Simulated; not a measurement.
C₃H₆Ge

```xyz
10

C     0.9644    2.0823   -1.3484
C     0.2589    1.3219   -0.7341
Ge   -0.8317    0.0984    0.2384
C     0.2138   -1.4904    0.6556
H     1.5855    2.7570   -1.8916
H    -1.3066    0.8080    1.5166
H    -2.0468   -0.2449   -0.6382
H    -0.3939   -2.2048    1.2123
H     1.0806   -1.2178    1.2578
H     0.5589   -1.9610   -0.2653
```

Geometry: PBE0-D4/def2-TZVP.

All numbers below come from RKS PBE0-D4/def2-TZVPP.

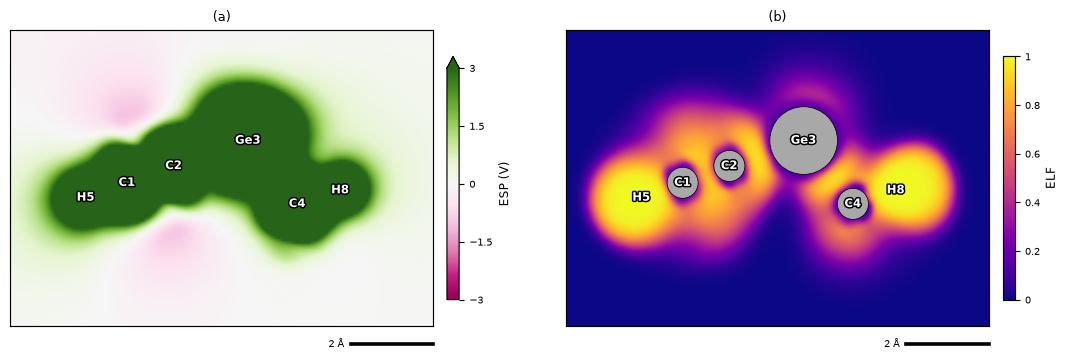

Figure 1. (a) molecular electrostatic potential; (b) electron localisation function on the plane of atoms C2, Ge3 and C4. Grey discs cover the atomic cores in the ELF map.

Q: What do the fields say about this system?

A:
- Atoms in the plane: C, Ge and H.
- C–C (1.21 Å): the ELF peaks at about 0.85 between the atoms; a multiple bond.
- C–Ge (1.91 Å): the ELF peaks at about 0.95 in the valence shell of C, 0.7 Å from its nucleus, and is about 0.60 at the midpoint.
- C–H (1.07 Å): the ELF climbs to about 1 towards the hydrogen, as it does in any bond to H: a covalent bond by its length.
- C–Ge (1.95 Å): the ELF peaks at about 0.90 between the atoms, as expected for a covalent bond.
- In this plane, outside the dense part of the molecule, the potential is most negative (−1.0 V) near C1.

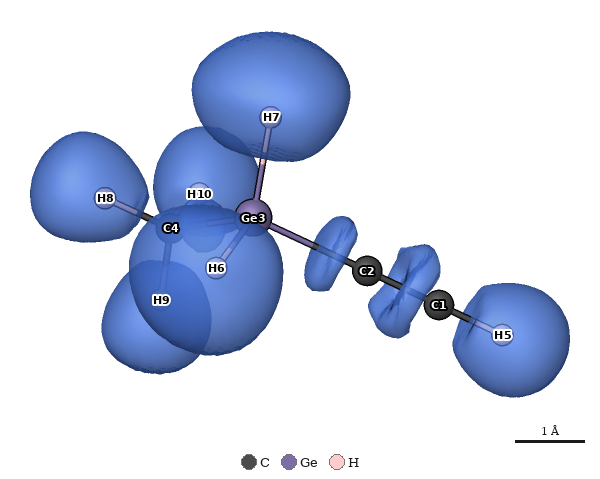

Figure 2. Isosurface of the ELF at 0.85 (blue), seen at an oblique angle. Core shells and regions of very low density are left out.

Q: Identify the bonds, lone pairs and shells in this picture.

A: At this value the surface marks out one region between bonded C–C atoms (shared pairs), one region between bonded C–Ge atoms (shared pairs), six regions around hydrogen nuclei and one lobe of the valence shell of C pointing towards Ge (polar bonds).

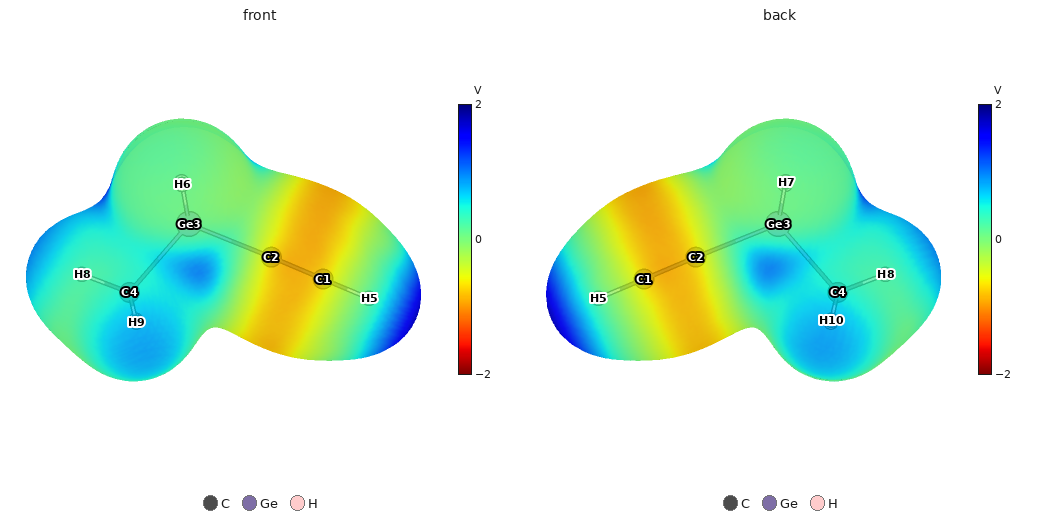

Figure 3. The electrostatic potential painted on the density surface at 0.002 e/bohr³, seen from the front and from behind; red is negative and blue positive.

Q: Which sites attract a positive test charge, and which a negative one?

A: A positive charge is drawn to the negative regions and a negative charge to the positive ones. The most negative region (about −0.9 V) lies over C1 and C2, the most positive (about +1.7 V) over H5.

Timing: the PBE0-D4/def2-TZVPP single point behind this (10 atoms in its input) took 2.4 s (wall time) on 4 threads of Arm Neoverse V1. Command: `dft run in.yaml --threads 4 --pin off --events-out ev --progress --plain --max-ram 10444MiB`. The host was shared, and the program was a development build.
